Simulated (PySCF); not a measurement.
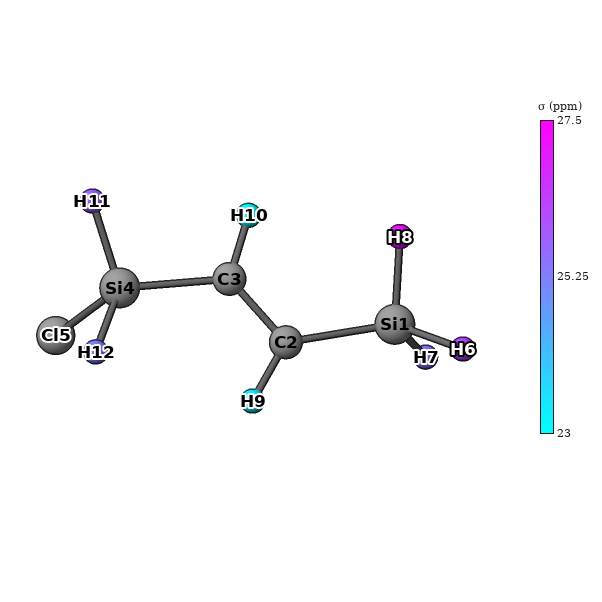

Atoms are coloured by their isotropic NMR shieldings (H only, the others grey). Geometry: a frame of a GFN2-xTB molecular-dynamics simulation, not a minimum. Properties computed with GIAO PBE0/pcSseg-1 NMR shielding, non-relativistic, gas phase (PySCF 2.14.0).

Give the isotropic NMR shieldings of the H atoms atom by atom.

```tsv
atom	σ (ppm)
H6	26.26
H7	25.54
H8	27.15
H9	23.44
H10	23.19
H11	25.72
H12	25.20
```

Time and hardware: the PBE0/pcSseg-1 NMR shielding run behind this (12 atoms in its input) took 26 s of wall time on one thread (processor not recorded).
